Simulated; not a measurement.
**Sb started on a K site and Sb started on a K site in perovskite KNbO3, 40 atoms, charge 0**

How does the host give way around this defect, and what happens to the levels at the gap? The levels of theory are PBEsol, HSE06 and r²SCAN.

Method: density functional theory, PAW datasets, plane waves.

**1. The system as built**

40 atoms (2 Sb, 6 K, 8 Nb, 24 O); a = 7.973 Å, b = 7.973 Å, c = 7.973 Å, α = 90.00°, β = 90.00°, γ = 90.00°. All atoms were shaken off their sites by about 0.02 Å along each axis. Defect site 1: (0.500, 0.500, 0.500). Defect site 2: (0.000, 0.000, 0.000).

Steps to follow: (2) PBEsol relaxation at the single k point (¼, ¼, ¼), on 8 threads of AMD EPYC 9R45; (3) HSE06 single point at the single k point (¼, ¼, ¼), on 8 threads of AMD EPYC 9R45; (4) r²SCAN single point at the single k point (¼, ¼, ¼), on 8 threads of AMD EPYC 9R45.

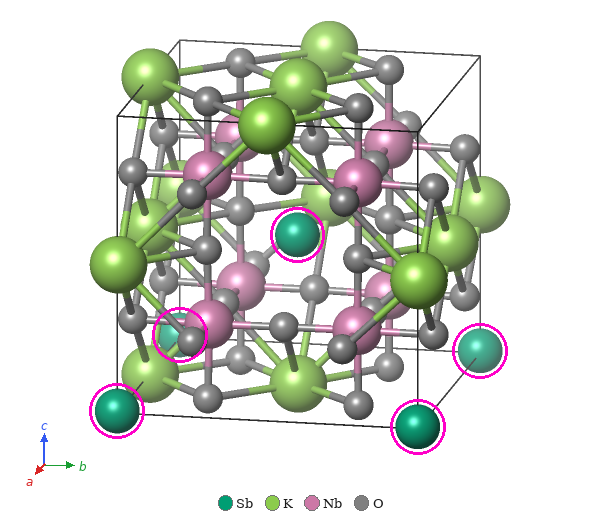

The starting cell, seen slightly off an axis (antimony teal, potassium green, niobium pink, oxygen grey). Rings mark the defect. Atoms on faces are repeated.

**2. Relaxation of the positions (PBEsol)**

in.yaml

```yaml
crystal:
  lattice:
    - [7.972960, 0.000000, 0.000000]
    - [0.000000, 7.972960, 0.000000]
    - [0.000000, 0.000000, 7.972960]
  atoms:
    - { symbol: Sb, position: [0.001111, 0.999798, 0.007253] }
    - { symbol: Sb, position: [0.505094, 0.496519, 0.499903] }
    - { symbol: K, position: [0.000151, 0.003748, 0.499782] }
    - { symbol: K, position: [0.999357, 0.497409, 0.994527] }
    - { symbol: K, position: [0.005704, 0.499877, 0.496978] }
    - { symbol: K, position: [0.499663, 0.005276, 0.003691] }
    - { symbol: K, position: [0.502931, 0.002866, 0.498946] }
    - { symbol: K, position: [0.503040, 0.499102, 0.997873] }
    - { symbol: Nb, position: [0.247107, 0.255872, 0.248986] }
    - { symbol: Nb, position: [0.251989, 0.251676, 0.751377] }
    - { symbol: Nb, position: [0.247182, 0.748106, 0.245770] }
    - { symbol: Nb, position: [0.249725, 0.747868, 0.753754] }
    - { symbol: Nb, position: [0.744055, 0.253100, 0.248482] }
    - { symbol: Nb, position: [0.751140, 0.248798, 0.750756] }
    - { symbol: Nb, position: [0.746206, 0.745389, 0.253609] }
    - { symbol: Nb, position: [0.750160, 0.749488, 0.752584] }
    - { symbol: O, position: [0.249077, 0.253486, 0.000704] }
    - { symbol: O, position: [0.251377, 0.251610, 0.502910] }
    - { symbol: O, position: [0.249204, 0.747656, 0.003122] }
    - { symbol: O, position: [0.251425, 0.750813, 0.500270] }
    - { symbol: O, position: [0.750621, 0.249160, 0.999013] }
    - { symbol: O, position: [0.749527, 0.245565, 0.498914] }
    - { symbol: O, position: [0.751266, 0.750632, 0.003183] }
    - { symbol: O, position: [0.751785, 0.749839, 0.497270] }
    - { symbol: O, position: [0.001201, 0.249494, 0.253906] }
    - { symbol: O, position: [0.000725, 0.248396, 0.750281] }
    - { symbol: O, position: [0.997356, 0.747840, 0.254210] }
    - { symbol: O, position: [0.002108, 0.755729, 0.752389] }
    - { symbol: O, position: [0.498112, 0.251668, 0.254871] }
    - { symbol: O, position: [0.503219, 0.251951, 0.749275] }
    - { symbol: O, position: [0.500481, 0.745097, 0.252768] }
    - { symbol: O, position: [0.500890, 0.751126, 0.746369] }
    - { symbol: O, position: [0.249614, 0.999813, 0.254545] }
    - { symbol: O, position: [0.248579, 0.000222, 0.749343] }
    - { symbol: O, position: [0.253170, 0.500945, 0.251247] }
    - { symbol: O, position: [0.253735, 0.501356, 0.753560] }
    - { symbol: O, position: [0.746682, 0.999553, 0.252299] }
    - { symbol: O, position: [0.748291, 0.000458, 0.745936] }
    - { symbol: O, position: [0.750058, 0.502893, 0.252574] }
    - { symbol: O, position: [0.751665, 0.497290, 0.747603] }
  symmetry: { detect: false }
kpoints:
  mp_grid: { grid: [1, 1, 1], shift: [0.25, 0.25, 0.25] }
hamiltonian:
  xc: pbesol
scf:
  occupations: { method: fermi_dirac, width: 0.01 }
relax:
  f_tol: 0.03
  max_steps: 80
  escape_saddle: false
  adjacent_minimum: "off"
output:
  forces: true
  eigenvalues: true
  populations: true
```

Run with:

```console
$ dft run in.yaml --threads 8 --pin off --max-ram 13300MiB --runs-dir r --events-out ev --progress --plain
```

Output:

```text
Pseudopotentials: kind: paw
Functional definition: PBEsol
  exchange = pbesol_x
  correlation = pbesol_c
Crystal: 40 atoms, lattice volume = 506.826 Å³
Basis set: ecut = 420 eV, 9843 PW (Γ), exchange–correlation on 108×108×108 points (8 copies of the dense FFT grid, shifted against one another)
Bands: 206, of which v1, the nominal top of the filled ones, is band 166 counted from 1 (165 counted from 0)
Symmetry: 1 space group operations
k-points: 1
Non-local potential: Sb, projectors of the file, l = 0: 2, l = 1: 2, l = 2: 2, l = 3: 2
Non-local potential: K, projectors of the file, l = 0: 3, l = 1: 2, l = 2: 2
Non-local potential: Nb, projectors of the file, l = 0: 3, l = 1: 2, l = 2: 2, l = 3: 1
Non-local potential: O, projectors of the file, l = 0: 2, l = 1: 2, l = 2: 1
PAW form: soft (Blöchl's): semilocal exchange-correlation on the pseudo side does not see the compensation charge
PAW frozen core: Sb, regenerated for the run's functional, and the local potential with it (the file was generated under x = pbe(κ = 0.804, μ = 0.2195149727645171), c = pbe(β = 0.06672455060314922))
PAW frozen core: K, regenerated for the run's functional, and the local potential with it (the file was generated under x = pbe(κ = 0.804, μ = 0.2195149727645171), c = pbe(β = 0.06672455060314922))
PAW frozen core: Nb, regenerated for the run's functional, and the local potential with it (the file was generated under x = pbe(κ = 0.804, μ = 0.2195149727645171), c = pbe(β = 0.06672455060314922))
PAW frozen core: O, regenerated for the run's functional, and the local potential with it (the file was generated under x = pbe(κ = 0.804, μ = 0.2195149727645171), c = pbe(β = 0.06672455060314922))
PAW one-centre angular grid: Sb, 590 points (default); XC on 64 Gauss nodes
PAW one-centre angular grid: K, 110 points (default); XC on 64 Gauss nodes
PAW one-centre angular grid: Nb, 590 points (default); XC on 64 Gauss nodes
PAW one-centre angular grid: O, 110 points (default); XC on 64 Gauss nodes
Initial density: superposition of atomic densities (neutral atoms: chi_scale 0, normalization atom), corrected by the library's trained network
Initial wavefunctions: pseudopotential atomic-orbital guess
Functional: x = pbesol(κ = 0.804, μ = 0.12345679012345678), c = pbesol(β = 0.046)
SCF iter   1: F=—  HF=-71367.899099 eV  |F-HF|=—  |Δ(HF+E_count)|=         —  Δρ=2.09e-2  dr2=2.18e0  ethr=1.77e-3  ⟨swp⟩=6.0  Hψ=857  notcnv=0  defer=5
preconditioner: auto → Kerker (q_TF=auto, 2.543 Å⁻¹)  [metal: Δε(μ)=0.016 eV  Ē_g=11.583 eV  σ=0.010 eV  W_gap=0.37  n_scr=146 (ndim 8)  ℏωp=25.3 eV  f_vac=0.009  D(μ)=122.30/eV (n_scr^D=2516)]
SCF iter   2: F=—  HF=-71367.523832 eV  |F-HF|=—  |Δ(HF+E_count)|=   3.75e-1  Δρ=7.74e-3  dr2=3.81e-1  ethr=6.58e-4  ⟨swp⟩=2.0  Hψ=245  notcnv=0  defer=30
SCF iter   3: F=—  HF=-71367.450336 eV  |F-HF|=—  |Δ(HF+E_count)|=   7.35e-2  Δρ=2.25e-3  dr2=5.21e-2  ethr=1.15e-4  ⟨swp⟩=2.0  Hψ=260  notcnv=0  defer=30
SCF iter   4: F=—  HF=-71367.445365 eV  |F-HF|=—  |Δ(HF+E_count)|=   4.97e-3  Δρ=1.28e-3  dr2=1.04e-2  ethr=1.57e-5  ⟨swp⟩=2.0  Hψ=188  notcnv=0  defer=30
SCF iter   5: F=—  HF=-71367.447797 eV  |F-HF|=—  |Δ(HF+E_count)|=   2.43e-3  Δρ=3.81e-4  dr2=1.69e-3  ethr=3.12e-6  ⟨swp⟩=2.0  Hψ=262  notcnv=0  defer=30
SCF iter   6: F=—  HF=-71367.447641 eV  |F-HF|=—  |Δ(HF+E_count)|=   1.56e-4  Δρ=2.39e-4  dr2=4.67e-4  ethr=5.09e-7  ⟨swp⟩=2.0  Hψ=179  notcnv=0  defer=30
SCF iter   7: F=—  HF=-71367.447593 eV  |F-HF|=—  |Δ(HF+E_count)|=   4.80e-5  Δρ=8.76e-5  dr2=6.37e-5  ethr=1.41e-7  ⟨swp⟩=2.0  Hψ=178  notcnv=0  defer=30
SCF iter   8: F=-71367.447572 eV  HF=-71367.447586 eV  |F-HF|=1.46e-5  |Δ(HF+E_count)|=   6.42e-6  Δρ=4.36e-5  dr2=2.14e-5  ethr=6.78e-9  ⟨swp⟩=11.0  Hψ=935  notcnv=0
SCF 1 converged in 8 iterations: F = -71367.447572 eV  dr2 = 2.14e-5
relax step   1: F+E_penalty+E_count = -71367.44757183 eV  Δ(F+E_penalty+E_count) = +0.000e0 eV  max|allowed force component| = 1.456e0 eV/Å  Δτ_max = 0.0000 Å  (8 SCF iters, dr2 threshold 2.25e-5 eV, accepted)
[... from here on, the SCF cycles and remarks between the steps are left out ...]
relax step   2: F+E_penalty+E_count = -71367.94521984 eV  Δ(F+E_penalty+E_count) = -4.976e-1 eV  max|allowed force component| = 5.037e-1 eV/Å  Δτ_max = 0.1321 Å  (9 SCF iters, dr2 threshold 1.00e-4 eV, accepted)
relax step   3: F+E_penalty+E_count = -71368.10900176 eV  Δ(F+E_penalty+E_count) = -1.638e-1 eV  max|allowed force component| = 7.495e-1 eV/Å  Δτ_max = 0.1239 Å  (11 SCF iters, dr2 threshold 1.59e-5 eV, accepted)
relax step   4: F+E_penalty+E_count = -71368.35932263 eV  Δ(F+E_penalty+E_count) = -2.503e-1 eV  max|allowed force component| = 1.227e0 eV/Å  Δτ_max = 0.1954 Å  (8 SCF iters, dr2 threshold 6.72e-5 eV, accepted)
relax step   5: F+E_penalty+E_count = -71368.56435539 eV  Δ(F+E_penalty+E_count) = -2.050e-1 eV  max|allowed force component| = 1.576e0 eV/Å  Δτ_max = 0.1952 Å  (13 SCF iters, dr2 threshold 1.00e-4 eV, accepted)
relax step   6: F+E_penalty+E_count = -71368.97989109 eV  Δ(F+E_penalty+E_count) = -4.155e-1 eV  max|allowed force component| = 1.047e0 eV/Å  Δτ_max = 0.1953 Å  (14 SCF iters, dr2 threshold 1.00e-4 eV, accepted)
relax step   7: F+E_penalty+E_count = -71369.47335027 eV  Δ(F+E_penalty+E_count) = -4.935e-1 eV  max|allowed force component| = 1.023e0 eV/Å  Δτ_max = 0.1959 Å  (15 SCF iters, dr2 threshold 1.00e-4 eV, accepted)
relax step   8: F+E_penalty+E_count = -71369.80719424 eV  Δ(F+E_penalty+E_count) = -3.338e-1 eV  max|allowed force component| = 8.263e-1 eV/Å  Δτ_max = 0.1951 Å  (13 SCF iters, dr2 threshold 1.00e-4 eV, accepted)
relax step   9: F+E_penalty+E_count = -71370.20284534 eV  Δ(F+E_penalty+E_count) = -3.957e-1 eV  max|allowed force component| = 6.107e-1 eV/Å  Δτ_max = 0.2000 Å  (9 SCF iters, dr2 threshold 1.00e-4 eV, accepted)
relax step  10: F+E_penalty+E_count = -71370.32416629 eV  Δ(F+E_penalty+E_count) = -1.213e-1 eV  max|allowed force component| = 8.969e-1 eV/Å  Δτ_max = 0.1976 Å  (7 SCF iters, dr2 threshold 1.00e-4 eV, accepted)
relax step  11: F+E_penalty+E_count = -71370.82543647 eV  Δ(F+E_penalty+E_count) = -5.013e-1 eV  max|allowed force component| = 6.078e-1 eV/Å  Δτ_max = 0.2000 Å  (7 SCF iters, dr2 threshold 1.00e-4 eV, accepted)
relax step  12: F+E_penalty+E_count = -71370.62327943 eV  Δ(F+E_penalty+E_count) = +2.022e-1 eV  max|allowed force component| = 2.734e0 eV/Å  Δτ_max = 0.1950 Å  (7 SCF iters, dr2 threshold 1.00e-4 eV, rejected (line search))
relax step  13: F+E_penalty+E_count = -71370.96228409 eV  Δ(F+E_penalty+E_count) = -1.368e-1 eV  max|allowed force component| = 2.464e-1 eV/Å  Δτ_max = 0.0975 Å  (10 SCF iters, accepted)
relax step  14: F+E_penalty+E_count = -71370.94759880 eV  Δ(F+E_penalty+E_count) = +1.469e-2 eV  max|allowed force component| = 4.919e-1 eV/Å  Δτ_max = 0.0338 Å  (6 SCF iters, dr2 threshold 9.98e-6 eV, rejected (line search))
relax step  15: F+E_penalty+E_count = -71370.97403167 eV  Δ(F+E_penalty+E_count) = -1.175e-2 eV  max|allowed force component| = 9.529e-2 eV/Å  Δτ_max = 0.0165 Å  (9 SCF iters, accepted)
relax step  16: F+E_penalty+E_count = -71370.97504281 eV  Δ(F+E_penalty+E_count) = -1.011e-3 eV  max|allowed force component| = 1.150e-1 eV/Å  Δτ_max = 0.0170 Å  (6 SCF iters, dr2 threshold 1.36e-6 eV, accepted)
relax step  17: F+E_penalty+E_count = -71370.97626960 eV  Δ(F+E_penalty+E_count) = -1.227e-3 eV  max|allowed force component| = 2.697e-2 eV/Å  Δτ_max = 0.0081 Å  (6 SCF iters, dr2 threshold 1.98e-6 eV, accepted)
relax step  18: F+E_penalty+E_count = -71370.97626989 eV  Δ(F+E_penalty+E_count) = -2.905e-7 eV  max|allowed force component| = 2.698e-2 eV/Å  Δτ_max = 0.0000 Å  (3 SCF iters, accepted)
SCF converged after 3 iterations
Free energy (F): -71370.976270 eV
Harris-Foulkes:  -71370.976270 eV  (|F-HF|=2.09e-8)
Internal energy: -71370.976270 eV  (E = F + TS)
E sigma→0 (E₀):  -71370.976270 eV
Entropy (-TS):   -0.000000 eV (-0.000 meV/atom)
Fermi energy:    11.996490 eV
--- Per-component energies (eV) ---
  E_band       = -1765.091990
  E_kinetic    = 9325.164920
  E_local      = -21109.517665  (includes V_loc(G=0)·N_el)
  E_nonlocal   = 2911.126036
  E_hartree    = 7563.393950
  E_xc         = -4235.555335
  E_vxc        = -5139.453834  (∫ρ·V_xc dr)
  E_paw        = -41359.158117  (= ΣΔE_a)
  E_vpaw       = -2879.259364  (= ΣTr[D̂ρ^β])
  E_aug_tail   = 0.058691  (compensation charges beyond the density's cutoff)
  E_ewald      = -24470.156356
  E_core_change = 3.667606  (= ΣΔE_core)
  E_smearing   = -0.000000  (= −TS)
  E_closure    = -0.000000  (closes the sum)
  Σ components = -71370.976270   (vs F -71370.976270, Δ=0.00e0)
--- Forces (eV/Å), atoms counted from 1 ---
  atom   1  Sb    -0.00334544    -0.00032496     0.00172527
  atom   2  Sb    -0.02491364    -0.00897466     0.00753350
  atom   3  K      0.00741105    -0.00237992    -0.00321109
  atom   4  K      0.00979126     0.00592701    -0.00250343
  atom   5  K      0.00762995     0.00277419    -0.00017315
  atom   6  K      0.00752152     0.00537217     0.00605922
  atom   7  K      0.00089414    -0.00074351     0.00262642
  atom   8  K     -0.00680742     0.00050752    -0.00623858
  atom   9  Nb    -0.00409661     0.00777354    -0.00083046
  atom  10  Nb     0.02030040     0.02166866    -0.02302154
  atom  11  Nb    -0.00373933    -0.01101176     0.00013562
  atom  12  Nb    -0.01088858    -0.02698203    -0.00895057
  atom  13  Nb    -0.00730469    -0.01290152    -0.01090683
  atom  14  Nb    -0.01992888    -0.02027060     0.00592898
  atom  15  Nb    -0.00571958     0.00890343    -0.01061114
  atom  16  Nb     0.00503367     0.00729695     0.00908605
  atom  17  O     -0.00396236    -0.00202185     0.01663381
  atom  18  O     -0.00022587    -0.00000317     0.00828265
  atom  19  O      0.00129863     0.00166644     0.00566437
  atom  20  O      0.00082753     0.00285052    -0.00303771
  atom  21  O      0.00253227     0.00421059    -0.00224546
  atom  22  O      0.00389693     0.00478277    -0.00216964
  atom  23  O      0.00207633    -0.00066087    -0.00709910
  atom  24  O      0.00262344    -0.00337867     0.00388702
  atom  25  O      0.00530818    -0.00262908    -0.00232897
  atom  26  O     -0.00553279     0.00466677     0.00098764
  atom  27  O     -0.00128178    -0.00094531    -0.00090956
  atom  28  O     -0.00796574     0.00651608     0.00400815
  atom  29  O      0.00907615     0.00050075     0.00341934
  atom  30  O     -0.00286909     0.00232784    -0.00196851
  atom  31  O      0.00328108    -0.00124569     0.00234224
  atom  32  O      0.00350620     0.00763242    -0.00097133
  atom  33  O      0.00197180     0.00470388    -0.00398639
  atom  34  O      0.00538122    -0.00329543     0.00055459
  atom  35  O      0.00299828     0.00507690     0.00464637
  atom  36  O     -0.00028122    -0.00539051    -0.00448179
  atom  37  O     -0.00224853     0.00509709     0.00600561
  atom  38  O      0.00871054    -0.00203997     0.00293565
  atom  39  O     -0.00041619    -0.00054935     0.00033617
  atom  40  O     -0.00061385    -0.00452920     0.00282428
  max |Σ_I F_I| component: 7.10e-5 eV/Å
--- Band table (eV) ---
  k-point 0: bands = [... 154 lower levels ..., "7.9454", "7.9564", "8.2694", "8.2912", "8.3406", "8.4324", "8.5887", "8.6462", "8.7555", "8.8599", "11.7808", "11.8201", "12.1788", "12.1812", "12.2066", "12.2836", "12.9893", "12.9976", "13.0108", "13.1489", "13.1593", "13.2327", "13.3108", "13.4614", ... 28 higher levels ...]
--- Relaxed structure (18 steps of the walk, 16 accepted, 0 SCFs on fresh bases) ---
  F+E_penalty+E_count = -71370.97626989 eV   max|allowed force component| = 2.698e-2 eV/Å
  atoms:
    - { symbol: Sb, position: [0.0012072900600289779, 1.0009863462995316, 0.08321231182085542] }
    - { symbol: Sb, position: [0.5014841423051961, 0.5011675390178287, 0.5831822778096543] }
[... 2 atoms left out ...]
    - { symbol: K, position: [0.00047761444201293896, 0.5002676174928105, 0.5058503171033987] }
    - { symbol: K, position: [0.5003617297088083, 0.0001575408971034714, 0.005627706434161405] }
[... 2 atoms left out ...]
    - { symbol: Nb, position: [0.26008734699184904, 0.2598420410974403, 0.26214579808085947] }
[... 7 atoms left out ...]
    - { symbol: O, position: [0.25905844843279535, 0.2587780301050199, -0.005546875498754613] }
    - { symbol: O, position: [0.23867627754186835, 0.23846026195492476, 0.4938510641817304] }
[... 6 atoms left out ...]
    - { symbol: O, position: [-0.00033598039177730937, 0.23110138660763022, 0.2185950536494757] }
[... 3 atoms left out ...]
    - { symbol: O, position: [0.49970745030349417, 0.2481856017617159, 0.2510444432054749] }
[... 3 atoms left out ...]
    - { symbol: O, position: [0.2312267744552216, 0.999487545435973, 0.21864569153833469] }
[... 1 atom left out ...]
    - { symbol: O, position: [0.24837423755481908, 0.4995196347727142, 0.2510021871474732] }
[... 5 atoms left out; the next input holds them all, rounded ...]
--- Löwdin populations: 40 sites ---
  site symbol       q [e]
     0     Sb     13.5932
     1     Sb     13.5932
     2      K      8.2125
     3      K      8.2043
     4      K      8.2043
     5      K      8.2043
     6      K      8.2043
     7      K      8.2125
     8     Nb     11.6904
     9     Nb     11.6950
    10     Nb     11.7231
    11     Nb     11.7231
    12     Nb     11.7236
    13     Nb     11.7236
    14     Nb     11.6953
    15     Nb     11.6906
    16      O      6.6588
    17      O      6.6645
    18      O      6.6592
    19      O      6.6592
    20      O      6.6595
    21      O      6.6594
    22      O      6.6649
    23      O      6.6593
    24      O      6.7502
    25      O      6.6158
    26      O      6.7485
    27      O      6.6169
    28      O      6.6168
    29      O      6.7487
    30      O      6.6161
    31      O      6.7501
    32      O      6.7500
    33      O      6.6160
    34      O      6.6170
    35      O      6.7486
    36      O      6.7486
    37      O      6.6170
    38      O      6.6161
    39      O      6.7502
  spilling = 0.005107 (of n_electrons = 332.000000)
```

Wall time 28 s (8 threads of AMD EPYC 9R45, shared host); peak memory 1 GiB.

Step by step:

| accepted step | energy change (eV) | largest force component (eV/Å) | SCF cycles |
| --- | --- | --- | --- |
| 1 | 0.000 | 1.456 | 8 |
| 2 | -0.498 | 0.504 | 9 |
| 3 | -0.661 | 0.749 | 11 |
| 4 | -0.912 | 1.227 | 8 |
| 5 | -1.117 | 1.576 | 13 |
| 6 | -1.532 | 1.047 | 14 |
| 7 | -2.026 | 1.023 | 15 |
| 8 | -2.360 | 0.826 | 13 |
| 9 | -2.755 | 0.611 | 9 |
| 10 | -2.877 | 0.897 | 7 |
| 11 | -3.378 | 0.608 | 7 |
| 12 | -3.515 | 0.246 | 10 |
| 13 | -3.526 | 0.095 | 9 |
| 14 | -3.527 | 0.115 | 6 |
| 15 | -3.529 | 0.027 | 6 |
| 16 | -3.529 | 0.027 | 3 |

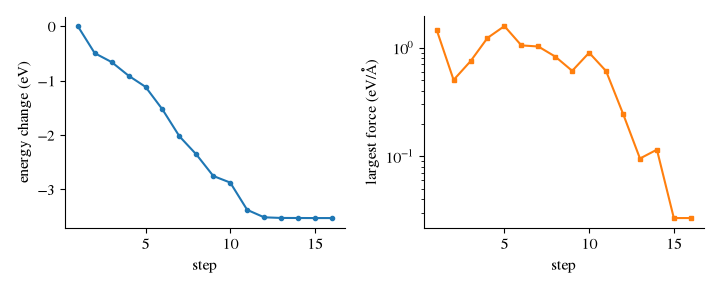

Energy and largest force component along the relaxation.

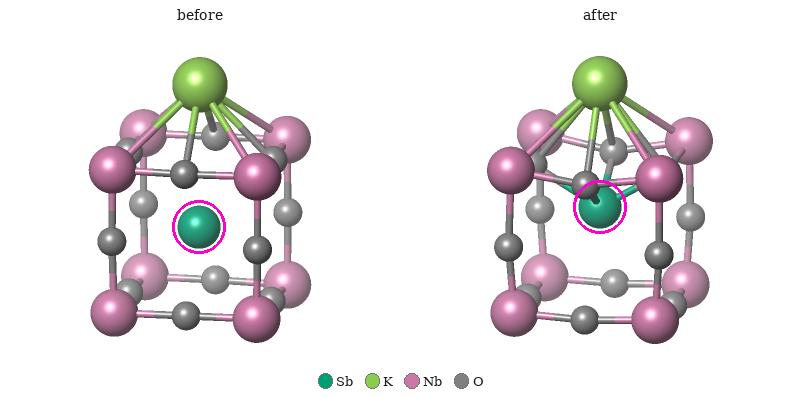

The atoms within about 4 Å of the defect, before and after. The placed atom is ringed.

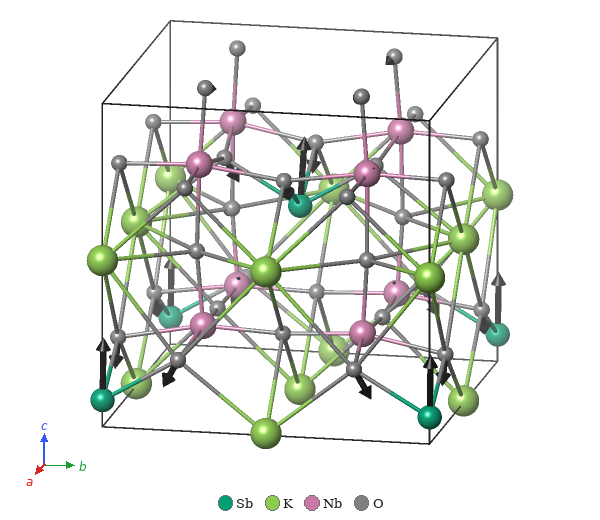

The relaxed cell; black arrows show the larger shifts of the atoms, drawn 3 times longer.

Neighbours of the placed atom Sb2, before and after:

| atom | before (Å) | after (Å) | own shift (Å) |
| --- | --- | --- | --- |
| O32 | 2.825 | 2.128 | 0.273 |
| O40 | 2.787 | 2.128 | 0.283 |
| O30 | 2.785 | 2.139 | 0.282 |
| O36 | 2.847 | 2.141 | 0.306 |
| O24 | 2.819 | 2.989 | 0.095 |
| O22 | 2.793 | 3.022 | 0.107 |
| O20 | 2.864 | 3.022 | 0.130 |
| O18 | 2.812 | 3.047 | 0.163 |

Top filled level 11.820 eV, lowest empty level 12.179 eV: 0.36 eV apart at the single k point (¼, ¼, ¼).

(Part 1 of 3 ends here.)
